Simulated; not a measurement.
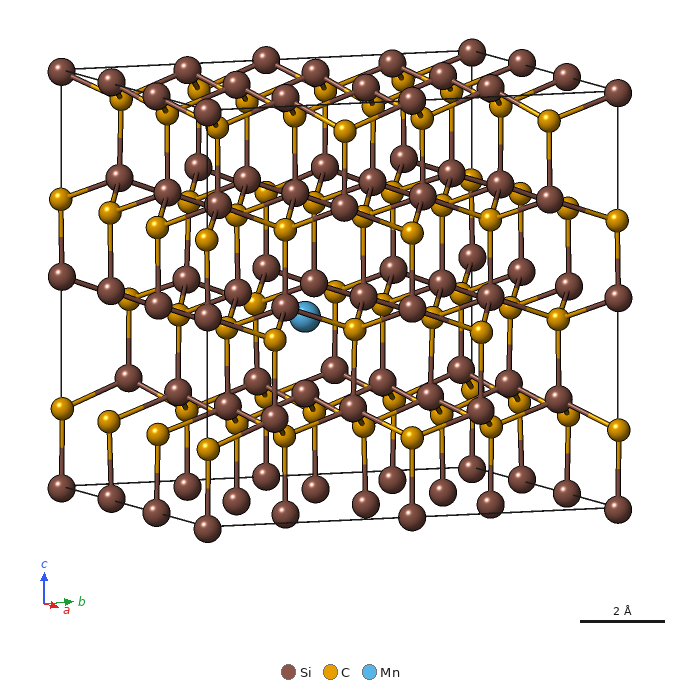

Fig. 1: The starting structure (ball-and-stick view of the cell of the calculation, seen slightly off an axis).

Geometry relaxation of MnSi48C47 (charge +1) (part 1 of 3)

- system: MnSi48C47 (defect cell, 96 atoms in the cell, total charge +1)
- method: DFT, PBEsol, PAW, plane waves

### The input
```yaml
crystal:
  lattice:
    - [9.234204, 0.000000, 0.000000]
    - [0.000000, 10.662740, 0.000000]
    - [0.000000, 0.000000, 10.075947]
  atoms:
    - { symbol: Si, position: [0.999891, 0.001900, 0.502614] }
    - { symbol: Si, position: [0.333108, 0.003030, 0.500721] }
    - { symbol: Si, position: [0.167633, 0.245494, 0.500772] }
    - { symbol: Si, position: [0.998684, 0.500515, 0.500207] }
    - { symbol: Si, position: [0.666767, 0.000211, 0.498484] }
    - { symbol: Si, position: [0.504852, 0.251170, 0.502293] }
    - { symbol: Si, position: [0.332093, 0.497985, 0.496531] }
    - { symbol: Si, position: [0.167475, 0.750279, 0.501130] }
    - { symbol: Si, position: [0.835784, 0.248741, 0.499346] }
    - { symbol: Si, position: [0.672073, 0.497857, 0.497532] }
    - { symbol: Si, position: [0.500855, 0.750532, 0.500812] }
    - { symbol: Si, position: [0.835893, 0.748800, 0.501277] }
    - { symbol: Si, position: [0.997416, 0.165256, 0.251241] }
    - { symbol: Si, position: [0.331568, 0.167136, 0.250157] }
    - { symbol: Si, position: [0.167701, 0.418647, 0.248278] }
    - { symbol: Si, position: [0.001049, 0.666021, 0.247753] }
    - { symbol: Si, position: [0.667798, 0.168570, 0.249109] }
    - { symbol: Si, position: [0.501325, 0.416678, 0.252057] }
    - { symbol: Si, position: [0.335431, 0.664058, 0.251349] }
    - { symbol: Si, position: [0.167972, 0.914504, 0.253363] }
    - { symbol: Si, position: [0.833176, 0.414939, 0.248939] }
    - { symbol: Si, position: [0.667156, 0.661773, 0.249378] }
    - { symbol: Si, position: [0.499974, 0.912855, 0.253037] }
    - { symbol: Si, position: [0.832512, 0.916109, 0.247199] }
    - { symbol: Si, position: [0.168975, 0.082020, 0.752384] }
    - { symbol: Si, position: [0.000848, 0.333866, 0.750498] }
    - { symbol: Si, position: [0.501086, 0.081014, 0.749995] }
    - { symbol: Si, position: [0.330392, 0.335215, 0.752026] }
    - { symbol: Si, position: [0.163509, 0.584285, 0.754518] }
    - { symbol: Si, position: [0.003725, 0.833639, 0.747395] }
    - { symbol: Si, position: [0.834393, 0.085403, 0.752114] }
    - { symbol: Si, position: [0.664026, 0.334219, 0.752911] }
    - { symbol: Si, position: [0.499754, 0.580843, 0.752325] }
    - { symbol: Si, position: [0.333208, 0.832898, 0.745096] }
    - { symbol: Si, position: [0.835686, 0.583791, 0.750182] }
    - { symbol: Si, position: [0.664900, 0.833601, 0.750742] }
    - { symbol: Si, position: [0.999297, 0.001435, 0.994486] }
    - { symbol: Si, position: [0.336404, 0.003112, 0.002200] }
    - { symbol: Si, position: [0.165142, 0.249159, 0.003160] }
    - { symbol: Si, position: [0.996291, 0.500819, 0.999148] }
    - { symbol: Si, position: [0.664225, 0.996043, 0.000682] }
    - { symbol: Si, position: [0.501014, 0.249193, 0.000859] }
    - { symbol: Si, position: [0.336466, 0.500221, 0.002034] }
    - { symbol: Si, position: [0.165450, 0.747965, 0.996260] }
    - { symbol: Si, position: [0.830473, 0.251281, 0.001305] }
    - { symbol: Si, position: [0.667758, 0.504836, 0.998199] }
    - { symbol: Si, position: [0.500053, 0.752563, 0.998477] }
    - { symbol: Si, position: [0.836010, 0.749107, 0.002453] }
    - { symbol: C, position: [0.000665, 0.002750, 0.185632] }
    - { symbol: C, position: [0.334034, 0.997809, 0.187478] }
    - { symbol: C, position: [0.162625, 0.248411, 0.186250] }
    - { symbol: C, position: [0.998446, 0.500297, 0.189958] }
    - { symbol: C, position: [0.667909, 0.998492, 0.189254] }
    - { symbol: C, position: [0.497646, 0.251430, 0.187173] }
    - { symbol: C, position: [0.333102, 0.498319, 0.186833] }
    - { symbol: C, position: [0.166638, 0.752201, 0.187781] }
    - { symbol: C, position: [0.832991, 0.247794, 0.190112] }
    - { symbol: C, position: [0.664949, 0.500391, 0.185624] }
    - { symbol: C, position: [0.498953, 0.749603, 0.185422] }
    - { symbol: C, position: [0.835159, 0.750980, 0.189285] }
    - { symbol: C, position: [0.000750, 0.998749, 0.688727] }
    - { symbol: C, position: [0.332646, 0.000788, 0.688368] }
    - { symbol: C, position: [0.166542, 0.252431, 0.686703] }
    - { symbol: C, position: [0.000184, 0.499428, 0.681877] }
    - { symbol: C, position: [0.669604, 0.996373, 0.686303] }
    - { symbol: C, position: [0.497009, 0.250767, 0.687338] }
    - { symbol: C, position: [0.332492, 0.498313, 0.689917] }
    - { symbol: C, position: [0.163754, 0.749081, 0.686866] }
    - { symbol: C, position: [0.833753, 0.249606, 0.685234] }
    - { symbol: C, position: [0.665520, 0.499334, 0.689155] }
    - { symbol: C, position: [0.498357, 0.751406, 0.688096] }
    - { symbol: C, position: [0.833201, 0.749326, 0.686025] }
    - { symbol: C, position: [0.001369, 0.164895, 0.441157] }
    - { symbol: C, position: [0.335155, 0.167303, 0.436339] }
    - { symbol: C, position: [0.169559, 0.412130, 0.434937] }
    - { symbol: C, position: [0.999258, 0.668579, 0.435668] }
    - { symbol: C, position: [0.668455, 0.165903, 0.437579] }
    - { symbol: C, position: [0.331003, 0.665709, 0.437596] }
    - { symbol: C, position: [0.169504, 0.914163, 0.436433] }
    - { symbol: C, position: [0.832842, 0.419454, 0.437895] }
    - { symbol: C, position: [0.672408, 0.666026, 0.439586] }
    - { symbol: C, position: [0.497827, 0.917672, 0.434615] }
    - { symbol: C, position: [0.833325, 0.914746, 0.439490] }
    - { symbol: C, position: [0.169926, 0.085805, 0.941382] }
    - { symbol: C, position: [0.998187, 0.336533, 0.933748] }
    - { symbol: C, position: [0.504040, 0.079403, 0.939637] }
    - { symbol: C, position: [0.333898, 0.334100, 0.939787] }
    - { symbol: C, position: [0.164153, 0.585698, 0.938591] }
    - { symbol: C, position: [0.997444, 0.833995, 0.935150] }
    - { symbol: C, position: [0.836055, 0.083301, 0.938509] }
    - { symbol: C, position: [0.665158, 0.332302, 0.938213] }
    - { symbol: C, position: [0.499429, 0.582902, 0.933802] }
    - { symbol: C, position: [0.331160, 0.833476, 0.941153] }
    - { symbol: C, position: [0.832798, 0.583533, 0.937049] }
    - { symbol: C, position: [0.666805, 0.833894, 0.938867] }
    - { symbol: Mn, position: [0.500408, 0.416417, 0.436079], spin: 6 }
  symmetry: { detect: false }
kpoints:
  mp_grid: { grid: [1, 1, 1], shift: [0.25, 0.25, 0.25] }
hamiltonian:
  xc: pbesol
total_charge: 1
magnetization:
  spin_polarized: true
scf:
  occupations: { method: fermi_dirac, width: 0.01 }
relax:
  f_tol: 0.03
  max_steps: 80
  escape_saddle: false
  adjacent_minimum: "off"
output:
  forces: true
  eigenvalues: true
  populations: true
  charged_corrections: { epsilon: 9.7 }
  write_density: true
  write_potential: true
  elf: true
  volumetric_format: npy
```

Machine: 16 threads of AMD EPYC, 36 GiB of memory available, shared host.

Launched with:
```bash
dft run in.yaml --threads 16 --pin off --max-ram 34200MiB --runs-dir r --events-out ev --progress --plain
```

### What the program printed
```
Pseudopotentials: kind: paw
Functional definition: PBEsol
  exchange = pbesol_x
  correlation = pbesol_c
Crystal: 96 atoms, lattice volume = 992.097 Å³
Basis set: ecut = 420 eV, 19405 PW (Γ), exchange–correlation on 128×144×144 points (8 copies of the dense FFT grid, shifted against one another)
Bands: 296, of which v1, the nominal top of the filled ones, is band 197 counted from 1 (196 counted from 0)
Symmetry: 1 space group operations
k-points: 1
Non-local potential: Si, projectors of the file, l = 0: 2, l = 1: 2, l = 2: 2
Non-local potential: C, projectors of the file, l = 0: 2, l = 1: 2, l = 2: 1
Non-local potential: Mn, projectors of the file, l = 0: 3, l = 1: 2, l = 2: 3, l = 3: 1
PAW form: soft (Blöchl's): semilocal exchange-correlation on the pseudo side does not see the compensation charge
PAW frozen core: Si, regenerated for the run's functional, and the local potential with it (the file was generated under x = pbe(κ = 0.804, μ = 0.2195149727645171), c = pbe(β = 0.06672455060314922))
PAW frozen core: C, regenerated for the run's functional, and the local potential with it (the file was generated under x = pbe(κ = 0.804, μ = 0.2195149727645171), c = pbe(β = 0.06672455060314922))
PAW frozen core: Mn, regenerated for the run's functional, and the local potential with it (the file was generated under x = pbe(κ = 0.804, μ = 0.2195149727645171), c = pbe(β = 0.06672455060314922))
PAW one-centre angular grid: Si, 110 points (default); XC on 64 Gauss nodes
PAW one-centre angular grid: C, 110 points (default); XC on 64 Gauss nodes
PAW one-centre angular grid: Mn, 590 points (default); XC on 64 Gauss nodes
Initial density: superposition of atomic densities (chi_scale 0.1, normalization cell, long waves kept (reshape's long-wave potential 0.35 eV rms))
Starting moments: Σ|m| = 6 μB on 1 of 96 sites
Initial wavefunctions: pseudopotential atomic-orbital guess
Functional: x = pbesol(κ = 0.804, μ = 0.12345679012345678), c = pbesol(β = 0.046)
SCF iter   1: F=—  HF=-45411.727020 eV  |F-HF|=—  |Δ(HF+E_count)|=         —  Δρ=1.30e-1 (↑7.11e-2 ↓1.30e-1)  dr2=3.97e2  dr2_m=3.29e1  M=0.480 μB ∫|m|=1.383 μB  β_m=0.30  ethr=3.10e-3  ⟨swp⟩=6.0  Hψ=2691  notcnv=0  defer=65
preconditioner: auto → Kerker (q_TF=auto, 2.339 Å⁻¹)  [metal: Δε(μ)=0.016 eV  Ē_g=12.636 eV  σ=0.010 eV  W_gap=0.37  n_scr=218 (ndim 8)  ℏωp=23.2 eV  f_vac=0.000  D(μ)=56.35/eV (n_scr^D=544)]
spin=Collinear: Kerker preconditioning applied to the charge; magnetization (m = ρ↑ − ρ↓) channel mixes plain (no charge-response kernel on spin).
SCF iter   2: F=—  HF=-45351.393264 eV  |F-HF|=—  |Δ(HF+E_count)|=    6.03e1  Δρ=6.11e-2 (↑6.11e-2 ↓5.77e-2)  dr2=1.20e2  dr2_m=1.24e1  M=0.881 μB ∫|m|=1.875 μB  β_m=0.30  ethr=3.10e-3  ⟨swp⟩=4.5  Hψ=1226  notcnv=0  defer=182
SCF iter   3: F=—  HF=-45323.776026 eV  |F-HF|=—  |Δ(HF+E_count)|=    2.76e1  Δρ=4.08e-2 (↑3.16e-2 ↓4.08e-2)  dr2=4.04e1  dr2_m=7.73e0  M=0.205 μB ∫|m|=1.461 μB  β_m=0.30  ethr=3.10e-3  ⟨swp⟩=3.0  Hψ=833  notcnv=0  defer=182
SCF iter   4: F=—  HF=-45318.753790 eV  |F-HF|=—  |Δ(HF+E_count)|=    5.02e0  Δρ=2.86e-2 (↑2.86e-2 ↓1.33e-2)  dr2=1.07e1  dr2_m=1.43e0  M=2.000 μB ∫|m|=2.225 μB  β_m=0.30  ethr=3.10e-3  ⟨swp⟩=2.5  Hψ=987  notcnv=0  defer=188
SCF iter   5: F=—  HF=-45318.490392 eV  |F-HF|=—  |Δ(HF+E_count)|=   2.63e-1  Δρ=3.68e-2 (↑7.01e-3 ↓3.68e-2)  dr2=2.59e1  dr2_m=3.32e0  M=0.066 μB ∫|m|=1.070 μB  β_m=0.30  ethr=2.73e-3  ⟨swp⟩=2.5  Hψ=949  notcnv=0  defer=189
SCF iter   6: F=—  HF=-45317.969979 eV  |F-HF|=—  |Δ(HF+E_count)|=   5.20e-1  Δρ=1.06e-2 (↑1.06e-2 ↓6.76e-3)  dr2=3.14e0  dr2_m=2.18e-1  M=2.000 μB ∫|m|=2.149 μB  β_m=1.00  ethr=2.73e-3  ⟨swp⟩=3.0  Hψ=762  notcnv=0  defer=189
SCF iter   7: F=—  HF=-45317.865912 eV  |F-HF|=—  |Δ(HF+E_count)|=   1.04e-1  Δρ=3.31e-3 (↑3.30e-3 ↓3.31e-3)  dr2=7.42e-1  dr2_m=3.24e-3  M=2.000 μB ∫|m|=2.161 μB  β_m=0.30  ethr=7.97e-4  ⟨swp⟩=2.0  Hψ=761  notcnv=0  defer=189
SCF iter   8: F=—  HF=-45317.814469 eV  |F-HF|=—  |Δ(HF+E_count)|=   5.14e-2  Δρ=2.13e-3 (↑2.13e-3 ↓1.03e-3)  dr2=1.24e-1  dr2_m=9.04e-3  M=2.000 μB ∫|m|=2.151 μB  β_m=0.30  ethr=1.88e-4  ⟨swp⟩=2.5  Hψ=765  notcnv=0  defer=189
Mixer restart at iter 8: flushing history
spin-set hold released at iteration 8 (site moments contracting): the magnetisation degrees of freedom join the quasi-Newton model from the next iteration; the mixer history was flushed
SCF iter   9: F=—  HF=-45317.821222 eV  |F-HF|=—  |Δ(HF+E_count)|=   6.75e-3  Δρ=2.10e-3 (↑5.75e-4 ↓2.10e-3)  dr2=4.24e-2  dr2_m=1.05e-2  M=2.000 μB ∫|m|=2.145 μB  β_m=0.38  ethr=3.16e-5  ⟨swp⟩=3.0  Hψ=814  notcnv=0  defer=189
preconditioner: auto → Resta (q_TF=auto, 2.339 Å⁻¹)  ε∞=4.9  [insulator: Δε(μ)=0.239 eV  Ē_g=11.748 eV  σ=0.010 eV  W_gap=1.00  n_scr=218 (ndim 8)  ℏωp=23.2 eV  f_vac=0.000  D(μ)=0.00/eV (n_scr^D=0)  ε∞_Penn≈4.9]
spin=Collinear: Resta preconditioning applied to the charge; magnetization (m = ρ↑ − ρ↓) channel mixes plain (no charge-response kernel on spin).
SCF iter  10: F=—  HF=-45317.829774 eV  |F-HF|=—  |Δ(HF+E_count)|=   8.55e-3  Δρ=1.20e-3 (↑1.20e-3 ↓7.40e-4)  dr2=1.84e-2  dr2_m=6.84e-3  M=2.000 μB ∫|m|=2.139 μB  β_m=0.26  ethr=1.08e-5  ⟨swp⟩=3.5  Hψ=958  notcnv=0  defer=188
SCF iter  11: F=—  HF=-45317.836778 eV  |F-HF|=—  |Δ(HF+E_count)|=   7.00e-3  Δρ=7.41e-4 (↑6.29e-4 ↓7.41e-4)  dr2=2.52e-3  dr2_m=3.92e-3  M=2.000 μB ∫|m|=2.132 μB  β_m=0.68  ethr=4.67e-6  ⟨swp⟩=2.5  Hψ=629  notcnv=0  defer=188
SCF iter  12: F=—  HF=-45317.841277 eV  |F-HF|=—  |Δ(HF+E_count)|=   4.50e-3  Δρ=5.79e-5 (↑5.79e-5 ↓3.47e-5)  dr2=8.10e-5  dr2_m=7.92e-6  M=2.000 μB ∫|m|=2.124 μB  β_m=0.68  ethr=6.41e-7  ⟨swp⟩=3.0  Hψ=830  notcnv=0  defer=188
SCF iter  13: F=-45317.841273 eV  HF=-45317.841275 eV  |F-HF|=1.33e-6  |Δ(HF+E_count)|=   2.65e-6  Δρ=1.45e-5 (↑1.45e-5 ↓1.19e-5)  dr2=3.64e-6  dr2_m=9.03e-7  M=2.000 μB ∫|m|=2.125 μB  ethr=5.71e-9  ⟨swp⟩=21.0  Hψ=6588  notcnv=0
SCF 1 converged in 13 iterations: F = -45317.841273 eV  dr2 = 3.64e-6
  greatest PAW one-centre occupation: 1.006 electrons in one spin orbital (limit 2), on the Mn atom at site 95 (counted from 0), in its partial waves of l = 1
relax step   1: F+E_penalty+E_count = -45317.84127338 eV  Δ(F+E_penalty+E_count) = +0.000e0 eV  max|allowed force component| = 1.022e1 eV/Å  Δτ_max = 0.0000 Å  (13 SCF iters, dr2 threshold 2.25e-5 eV, accepted)
Initial density: handed on by an earlier stage of this run
Starting moments: Σ|m| = 6 μB on 1 of 96 sites; this step starts from the density that it was given
Initial wavefunctions: those handed on with the density
iter 1 solved again at ethr=2.47e-3 eV; its pass at ethr=3.10e-3 eV (dr2=9.73e0 eV) is discarded
SCF iter   1: F=—  HF=-45324.012070 eV  |F-HF|=—  |Δ(HF+E_count)|=         —  Δρ=1.57e-2 (↑1.12e-2 ↓1.57e-2)  dr2=9.78e0  dr2_m=1.34e-1  M=2.000 μB ∫|m|=2.180 μB  β_m=0.30  ethr=2.47e-3  ⟨swp⟩=1.0  Hψ=2096  notcnv=0  defer=164
preconditioner: auto → Resta (q_TF=auto, 2.339 Å⁻¹)  ε∞=4.9  [insulator: Δε(μ)=1.113 eV  Ē_g=11.707 eV  σ=0.010 eV  W_gap=1.00  n_scr=218 (ndim 8)  ℏωp=23.2 eV  f_vac=0.000  D(μ)=0.00/eV (n_scr^D=0)  ε∞_Penn≈4.9]
spin=Collinear: Resta preconditioning applied to the charge; magnetization (m = ρ↑ − ρ↓) channel mixes plain (no charge-response kernel on spin).
SCF iter   2: F=—  HF=-45323.746347 eV  |F-HF|=—  |Δ(HF+E_count)|=   2.66e-1  Δρ=1.52e-2 (↑1.52e-2 ↓9.25e-3)  dr2=5.19e0  dr2_m=1.31e-1  M=2.000 μB ∫|m|=2.181 μB  β_m=0.24  ethr=2.47e-3  ⟨swp⟩=3.0  Hψ=1165  notcnv=0  defer=177
SCF iter   3: F=—  HF=-45323.222333 eV  |F-HF|=—  |Δ(HF+E_count)|=   5.24e-1  Δρ=4.23e-3 (↑4.17e-3 ↓4.23e-3)  dr2=2.68e-1  dr2_m=1.09e-1  M=2.000 μB ∫|m|=2.195 μB  β_m=0.20  ethr=1.32e-3  ⟨swp⟩=3.0  Hψ=1102  notcnv=0  defer=182
SCF iter   4: F=—  HF=-45323.203454 eV  |F-HF|=—  |Δ(HF+E_count)|=   1.89e-2  Δρ=3.17e-3 (↑3.17e-3 ↓2.30e-3)  dr2=9.45e-2  dr2_m=4.32e-2  M=2.000 μB ∫|m|=2.206 μB  β_m=0.42  ethr=6.80e-5  ⟨swp⟩=2.0  Hψ=439  notcnv=0  defer=182
relax step   2: F+E_penalty+E_count = -45323.18980077 eV  Δ(F+E_penalty+E_count) = -5.349e0 eV  max|allowed force component| = 3.472e0 eV/Å  Δτ_max = 0.1974 Å  (8 SCF iters, dr2 threshold 1.00e-4 eV, accepted)
preconditioner: auto → Resta (q_TF=auto, 2.339 Å⁻¹)  ε∞=4.9  [insulator: Δε(μ)=1.218 eV  Ē_g=11.699 eV  σ=0.010 eV  W_gap=1.00  n_scr=218 (ndim 8)  ℏωp=23.2 eV  f_vac=0.000  D(μ)=0.00/eV (n_scr^D=0)  ε∞_Penn≈4.9]
spin=Collinear: Resta preconditioning applied to the charge; magnetization (m = ρ↑ − ρ↓) channel mixes plain (no charge-response kernel on spin).
relax step   3: F+E_penalty+E_count = -45324.33432594 eV  Δ(F+E_penalty+E_count) = -1.145e0 eV  max|allowed force component| = 5.605e-1 eV/Å  Δτ_max = 0.1870 Å  (7 SCF iters, dr2 threshold 1.00e-4 eV, accepted)
preconditioner: auto → Resta (q_TF=auto, 2.339 Å⁻¹)  ε∞=4.9  [insulator: Δε(μ)=1.174 eV  Ē_g=11.694 eV  σ=0.010 eV  W_gap=1.00  n_scr=218 (ndim 8)  ℏωp=23.2 eV  f_vac=0.000  D(μ)=0.00/eV (n_scr^D=0)  ε∞_Penn≈4.9]
spin=Collinear: Resta preconditioning applied to the charge; magnetization (m = ρ↑ − ρ↓) channel mixes plain (no charge-response kernel on spin).
relax step   4: F+E_penalty+E_count = -45324.38071105 eV  Δ(F+E_penalty+E_count) = -4.639e-2 eV  max|allowed force component| = 1.472e-1 eV/Å  Δτ_max = 0.0284 Å  (6 SCF iters, dr2 threshold 1.96e-5 eV, accepted)
preconditioner: auto → Resta (q_TF=auto, 2.339 Å⁻¹)  ε∞=4.9  [insulator: Δε(μ)=1.176 eV  Ē_g=11.693 eV  σ=0.010 eV  W_gap=1.00  n_scr=218 (ndim 8)  ℏωp=23.2 eV  f_vac=0.000  D(μ)=0.00/eV (n_scr^D=0)  ε∞_Penn≈4.9]
spin=Collinear: Resta preconditioning applied to the charge; magnetization (m = ρ↑ − ρ↓) channel mixes plain (no charge-response kernel on spin).
relax step   5: F+E_penalty+E_count = -45324.38525192 eV  Δ(F+E_penalty+E_count) = -4.541e-3 eV  max|allowed force component| = 1.409e-1 eV/Å  Δτ_max = 0.0212 Å  (7 SCF iters, dr2 threshold 1.35e-6 eV, accepted)
preconditioner: auto → Resta (q_TF=auto, 2.339 Å⁻¹)  ε∞=4.9  [insulator: Δε(μ)=1.134 eV  Ē_g=11.692 eV  σ=0.010 eV  W_gap=1.00  n_scr=218 (ndim 8)  ℏωp=23.2 eV  f_vac=0.000  D(μ)=0.00/eV (n_scr^D=0)  ε∞_Penn≈4.9]
spin=Collinear: Resta preconditioning applied to the charge; magnetization (m = ρ↑ − ρ↓) channel mixes plain (no charge-response kernel on spin).
relax step   6: F+E_penalty+E_count = -45324.40251345 eV  Δ(F+E_penalty+E_count) = -1.726e-2 eV  max|allowed force component| = 1.471e-1 eV/Å  Δτ_max = 0.1155 Å  (9 SCF iters, dr2 threshold 1.37e-6 eV, accepted)
preconditioner: auto → Resta (q_TF=auto, 2.339 Å⁻¹)  ε∞=4.9  [insulator: Δε(μ)=1.038 eV  Ē_g=11.691 eV  σ=0.010 eV  W_gap=1.00  n_scr=218 (ndim 8)  ℏωp=23.2 eV  f_vac=0.000  D(μ)=0.00/eV (n_scr^D=0)  ε∞_Penn≈4.9]
spin=Collinear: Resta preconditioning applied to the charge; magnetization (m = ρ↑ − ρ↓) channel mixes plain (no charge-response kernel on spin).
```
